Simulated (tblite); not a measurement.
## C6H12OSi: geometry relaxation

- system: C6H12OSi, SMILES CCO[SiH]1CC=CC1
- method: GFN2-xTB geometry optimisation, gas phase (tblite 0.8.0)

It belongs to a series of runs on one base structure; here: H on Si replaced by OC2H5.

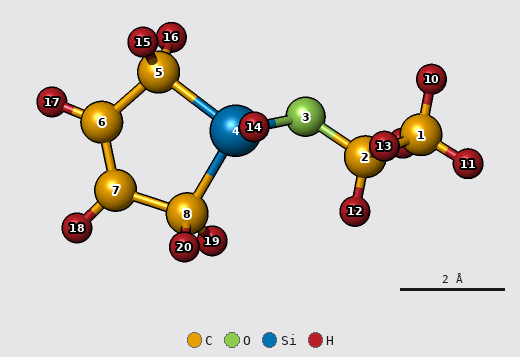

**Figure 1.** The input geometry (ball-and-stick view, seen at a tilt; atoms are numbered from 1 in the order of the input).

**The input**
```
{"job": {"kind": "relax", "xc": "GFN2-xTB", "basis": "xTB"}, "charge": 0, "multiplicity": 1}
C      3.356600     0.568800     0.407500
C      2.201000    -0.292200    -0.097600
O      1.027800     0.093800     0.594500
Si    -0.406600    -0.683400     0.224600
C     -1.916300    -0.075300     1.252600
C     -2.889700     0.450500     0.206900
C     -2.530400     0.406600    -1.091300
C     -1.174700    -0.168000    -1.444500
H      3.143000     1.626500     0.220600
H      3.471400     0.458700     1.494600
H      4.282300     0.301900    -0.089000
H      2.088300    -0.163700    -1.168800
H      2.429200    -1.348000     0.130800
H     -0.232300    -2.165400     0.320800
H     -2.362800    -0.890800     1.809600
H     -1.618900     0.724700     1.943900
H     -3.838600     0.861300     0.529700
H     -3.187900     0.764300    -1.871200
H     -0.559400     0.583600    -1.934500
H     -1.287100    -1.043100    -2.092900
```

The first line tells a small driver script what to run in tblite; the rest is the geometry in Å.

Machine: 1 CPU thread, shared host.

Launched with:
```bash
OMP_NUM_THREADS=1 python <driver script> task.json out
```

**The program's output**
```
step      E/eV     max force
  0    -673.91323    1.449
  1    -673.98136    1.075
  2    -674.01603    0.410
  3    -674.03465    0.289
  4    -674.04430    0.170
  5    -674.04800    0.168
  6    -674.05451    0.190
  7    -674.05815    0.161
  8    -674.06059    0.090
  9    -674.06174    0.081
 10    -674.06259    0.076
 11    -674.06347    0.092
 12    -674.06467    0.112
 13    -674.06615    0.099
 14    -674.06782    0.115
 15    -674.06957    0.143
 16    -674.07162    0.141
 17    -674.07405    0.132
 18    -674.07638    0.114
 19    -674.07817    0.079
 20    -674.07962    0.079
 21    -674.08131    0.101
 22    -674.08354    0.141
 23    -674.08594    0.152
 24    -674.08795    0.118
 25    -674.08962    0.074
 26    -674.09107    0.100
 27    -674.09232    0.099
 28    -674.09337    0.067
 29    -674.09422    0.056
 30    -674.09494    0.065
 31    -674.09557    0.069
 32    -674.09608    0.049
 33    -674.09644    0.037
 34    -674.09673    0.040
 35    -674.09703    0.052
 36    -674.09739    0.060
 37    -674.09773    0.046
 38    -674.09797    0.031
 39    -674.09813    0.028
 40    -674.09828    0.030
 41    -674.09843    0.024
 42    -674.09857    0.023
 43    -674.09869    0.029
 44    -674.09881    0.030
 45    -674.09891    0.022
 46    -674.09897    0.015
 47    -674.09901    0.014
 48    -674.09905    0.014
 49    -674.09910    0.016
 50    -674.09916    0.017
 51    -674.09922    0.016
 52    -674.09927    0.016
 53    -674.09932    0.017
 54    -674.09939    0.024
 55    -674.09949    0.028
 56    -674.09962    0.025
 57    -674.09972    0.019
 58    -674.09980    0.021
 59    -674.09987    0.022
 60    -674.09997    0.028
 61    -674.10006    0.029
 62    -674.10012    0.022
 63    -674.10016    0.017
 64    -674.10021    0.021
 65    -674.10027    0.019
 66    -674.10033    0.017
 67    -674.10037    0.013
 68    -674.10040    0.011
 69    -674.10043    0.016
 70    -674.10047    0.014
 71    -674.10050    0.011
 72    -674.10052    0.009
```

**Trajectory as extended XYZ (Å, eV, eV/Å), 5 of the 73 frames kept, from step=0 to step=72**
```
20
Properties=species:S:1:pos:R:3:forces:R:3 step=0 energy=-673.91323
C     3.3566    0.5688    0.4075   -0.1710   0.3810   0.3230
C     2.2010   -0.2922   -0.0976    0.4250   0.1420   0.9200
O     1.0278    0.0938    0.5945   -0.8620  -0.8340  -0.5840
Si   -0.4066   -0.6834    0.2246    0.1910   0.2190   0.5150
C    -1.9163   -0.0753    1.2526    0.4030   0.4690  -0.7070
C    -2.8897    0.4505    0.2069    0.8910  -0.2650  -0.9140
C    -2.5304    0.4066   -1.0913   -0.0430  -0.1630   1.4390
C    -1.1747   -0.1680   -1.4445   -0.2920  -0.1580   0.3450
H     3.1430    1.6265    0.2206    0.0350  -0.2270  -0.0460
H     3.4714    0.4587    1.4946   -0.0270  -0.0990  -0.3850
H     4.2823    0.3019   -0.0890    0.0360  -0.0600  -0.0080
H     2.0883   -0.1637   -1.1688   -0.1480  -0.0480  -0.2290
H     2.4292   -1.3480    0.1308   -0.1780   0.1870  -0.2020
H    -0.2323   -2.1654    0.3208    0.0270   0.3980  -0.0280
H    -2.3628   -0.8908    1.8096   -0.0770   0.0800   0.1450
H    -1.6189    0.7247    1.9439   -0.3260  -0.2460  -0.0670
H    -3.8386    0.8613    0.5297    0.1300  -0.0880  -0.0060
H    -3.1879    0.7643   -1.8712    0.1160  -0.0270  -0.0220
H    -0.5594    0.5836   -1.9345   -0.1010  -0.0220  -0.3060
H    -1.2871   -1.0431   -2.0929   -0.0300   0.3630  -0.1820
20
Properties=species:S:1:pos:R:3:forces:R:3 step=18 energy=-674.07638
C     3.3135    0.5979    0.4515   -0.0050  -0.0240  -0.0100
C     2.1971   -0.2981   -0.0605    0.0370   0.0170  -0.0350
O     0.9834   -0.0049    0.5869    0.0510  -0.0480  -0.0790
Si   -0.4159   -0.7254    0.1823   -0.0280  -0.0620   0.0920
C    -1.8320   -0.0410    1.2333   -0.0080   0.0050   0.0400
C    -2.8152    0.4516    0.2167    0.0070   0.0190   0.0010
C    -2.5147    0.3808   -1.0687    0.0020  -0.0050   0.0260
C    -1.1899   -0.1929   -1.4773    0.0410  -0.0170  -0.0050
H     3.0856    1.6401    0.2428   -0.0130  -0.0200   0.0330
H     3.4373    0.4710    1.5232   -0.0320   0.0150   0.0050
H     4.2427    0.3303   -0.0460   -0.0020   0.0290   0.0140
H     2.0707   -0.1528   -1.1419    0.0420  -0.0660   0.0660
H     2.4457   -1.3537    0.1173   -0.0160   0.0880  -0.0420
H    -0.2930   -2.1870    0.2968    0.0210  -0.0190  -0.0630
H    -2.2857   -0.8229    1.8441   -0.0360   0.0560  -0.0260
H    -1.5577    0.7611    1.9186    0.0170   0.0150  -0.0450
H    -3.7505    0.8668    0.5642   -0.0230  -0.0090   0.0210
H    -3.1900    0.7215   -1.8406    0.0040   0.0200  -0.0080
H    -0.5958    0.5629   -1.9971   -0.0340   0.0720   0.0020
H    -1.3408   -0.9947   -2.1996   -0.0260  -0.0670   0.0130
20
Properties=species:S:1:pos:R:3:forces:R:3 step=36 energy=-674.09739
C     3.2639    0.6211    0.5016   -0.0080  -0.0060  -0.0100
C     2.2282   -0.3304   -0.0770    0.0250  -0.0040  -0.0070
O     0.9846   -0.1099    0.5363    0.0390  -0.0120  -0.0440
Si   -0.4309   -0.7963    0.1377    0.0110  -0.0040   0.0030
C    -1.7717   -0.0116    1.2243    0.0040   0.0070   0.0110
C    -2.7873    0.4721    0.2354    0.0020   0.0000  -0.0240
C    -2.5312    0.3733   -1.0575    0.0030  -0.0010  -0.0030
C    -1.2250   -0.2193   -1.4992    0.0170  -0.0060   0.0090
H     2.9715    1.6495    0.3073    0.0000   0.0000   0.0170
H     3.3391    0.4770    1.5762   -0.0010   0.0060  -0.0110
H     4.2328    0.4336    0.0458   -0.0120   0.0080   0.0140
H     2.1387   -0.1802   -1.1602   -0.0070  -0.0040   0.0340
H     2.5321   -1.3708    0.0924   -0.0250   0.0090   0.0060
H    -0.3438   -2.2632    0.1869   -0.0110   0.0000   0.0220
H    -2.2335   -0.7120    1.9201    0.0160   0.0010  -0.0270
H    -1.4094    0.8260    1.8223    0.0040  -0.0110   0.0020
H    -3.7052    0.9043    0.6092   -0.0070  -0.0080   0.0110
H    -3.2240    0.7119   -1.8146   -0.0130   0.0180  -0.0050
H    -0.6322    0.5450   -2.0099   -0.0290  -0.0070  -0.0120
H    -1.4017   -1.0093   -2.2309   -0.0080   0.0140   0.0140
20
Properties=species:S:1:pos:R:3:forces:R:3 step=54 energy=-674.09939
C     3.2593    0.6250    0.5147    0.0020  -0.0010  -0.0020
C     2.2447   -0.3376   -0.0825    0.0060   0.0080   0.0090
O     0.9909   -0.1143    0.5058    0.0030  -0.0100  -0.0060
Si   -0.4287   -0.7974    0.1219   -0.0060   0.0090  -0.0210
C    -1.7579   -0.0086    1.2185   -0.0050   0.0110   0.0040
C    -2.7816    0.4774    0.2394    0.0000   0.0050  -0.0100
C    -2.5373    0.3778   -1.0556   -0.0010   0.0010  -0.0050
C    -1.2388   -0.2237   -1.5093   -0.0100  -0.0030  -0.0020
H     2.9483    1.6500    0.3298    0.0080  -0.0080   0.0000
H     3.3250    0.4725    1.5888    0.0030   0.0000  -0.0100
H     4.2363    0.4608    0.0683   -0.0050   0.0050   0.0080
H     2.1748   -0.1939   -1.1674   -0.0010  -0.0020   0.0150
H     2.5472   -1.3758    0.1008   -0.0130   0.0100   0.0000
H    -0.3638   -2.2635    0.1964    0.0150  -0.0130  -0.0070
H    -2.2154   -0.7103    1.9149    0.0090  -0.0040  -0.0040
H    -1.3891    0.8263    1.8153   -0.0010   0.0030   0.0090
H    -3.6961    0.9096    0.6219    0.0040   0.0000   0.0060
H    -3.2358    0.7226   -1.8054    0.0010   0.0010  -0.0030
H    -0.6543    0.5332   -2.0402   -0.0060  -0.0140   0.0110
H    -1.4326   -1.0195   -2.2301   -0.0020   0.0020   0.0080
20
Properties=species:S:1:pos:R:3:forces:R:3 step=72 energy=-674.10052
C     3.2640    0.6269    0.5308    0.0010   0.0000   0.0030
C     2.2527   -0.3330   -0.0757    0.0000   0.0040  -0.0040
O     0.9875   -0.0927    0.4800    0.0000   0.0000  -0.0040
Si   -0.4257   -0.7919    0.1008    0.0000   0.0000  -0.0010
C    -1.7493   -0.0114    1.2108    0.0020   0.0020   0.0020
C    -2.7760    0.4904    0.2430   -0.0030  -0.0020   0.0030
C    -2.5496    0.3839   -1.0546   -0.0010  -0.0060   0.0030
C    -1.2658   -0.2376   -1.5222    0.0020  -0.0020   0.0010
H     2.9533    1.6522    0.3486    0.0040   0.0000  -0.0030
H     3.3273    0.4706    1.6041   -0.0060   0.0010   0.0050
H     4.2429    0.4658    0.0878    0.0000  -0.0020   0.0020
H     2.2082   -0.2008   -1.1629   -0.0030   0.0010  -0.0050
H     2.5410   -1.3719    0.1255   -0.0050   0.0040  -0.0010
H    -0.3318   -2.2574    0.1743   -0.0030   0.0000  -0.0020
H    -2.2055   -0.7237    1.8975    0.0010   0.0000  -0.0020
H    -1.3772    0.8128    1.8203    0.0030   0.0020   0.0040
H    -3.6782    0.9373    0.6373   -0.0050   0.0010   0.0010
H    -3.2528    0.7348   -1.7973    0.0050   0.0050   0.0020
H    -0.6878    0.5032   -2.0810    0.0050  -0.0070  -0.0030
H    -1.4825   -1.0467   -2.2210    0.0020   0.0010  -0.0010
```

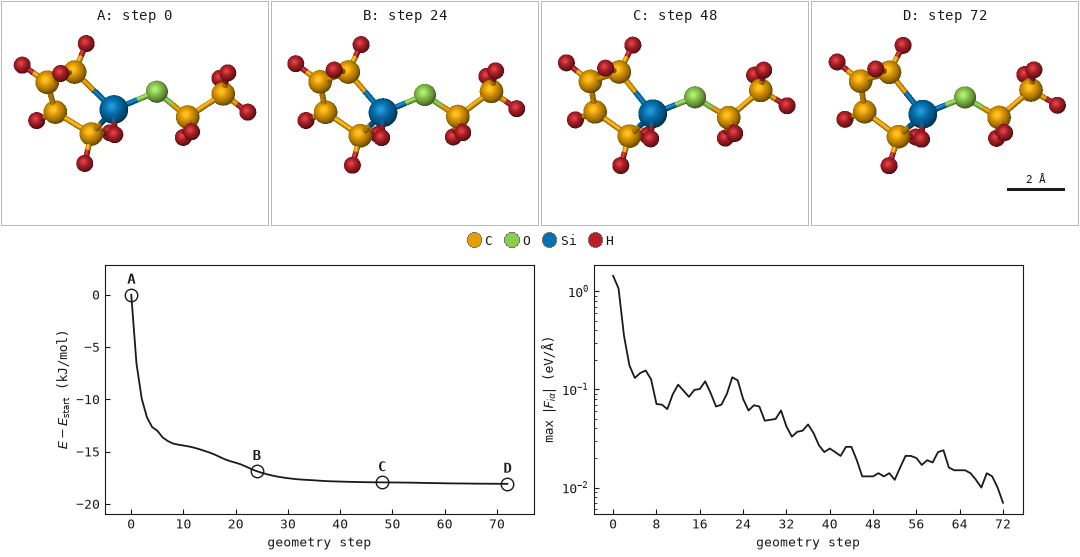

**Figure 2.** Frames of the relaxation (ball-and-stick view, seen at a tilt) above the curves, on which the letters mark them (steps are counted from 0).

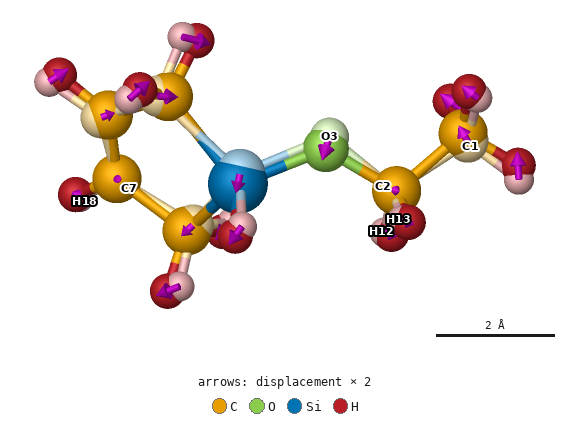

**Figure 3.** Start (faint) and end (solid) with the displacements as pink arrows, magnified 2 times (ball-and-stick view, seen at a tilt). The two geometries are laid on each other by the best rigid fit. Over 72 geometry steps the energy falls by 18.1 kJ/mol. The largest force component goes from 1.4 to 0.007 eV/Å. H16 moves most after the best rigid fit: 0.29 Å. Largest moves by element: H 0.29 Å, O 0.22 Å, C 0.18 Å, Si 0.17 Å. Among the contacts that change: O3–Si4 1.673 → 1.622 Å, Si4–C5 1.925 → 1.896 Å, C6–C7 1.348 → 1.322 Å, Si4–H14 1.495 → 1.470 Å. Among the angles that change: C2–O3–Si4 118.4° → 128.3°, O3–Si4–C5 114.1° → 107.1°, Si4–C8–H20 110.1° → 114.6°. (Atoms are counted from 1 in the order of the input.)

**Key numbers**

- outcome: converged
- total energy: −674.1005 eV
- wall time: 2.5 s
- peak memory: 0.18 GiB

Hardware: one thread of Intel Xeon at 2.5 GHz. The machine was shared with other jobs.
